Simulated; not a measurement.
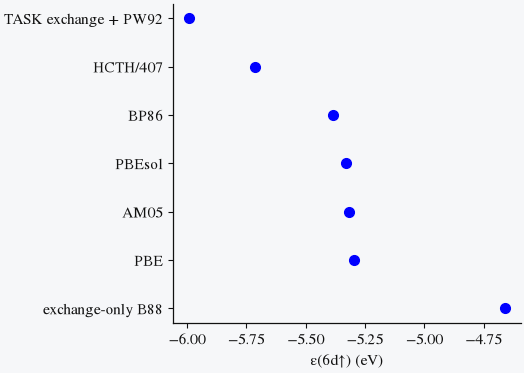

System: the neutral bohrium atom, configuration [Rn] 5f14 6d5 7s2 (high spin). All runs are scalar-relativistic, spin-polarised and spherical, computed with the in-house radial solver. The plot shows the eigenvalue (eV) of the 6d up orbital by 7 methods.

### Rank the methods.

The deepest is TASK exchange + PW92 (−5.99) and the shallowest exchange-only B88 (−4.66), a spread of 1.33 eV. In order (eV): TASK exchange + PW92 (−5.99), HCTH/407 (−5.71), BP86 (−5.38), PBEsol (−5.33), AM05 (−5.32), PBE (−5.30), exchange-only B88 (−4.66).

Time and hardware: 7 timed runs behind this took 0.39 to 0.44 s of wall time each (median 0.41 s), on one thread (processor not recorded).
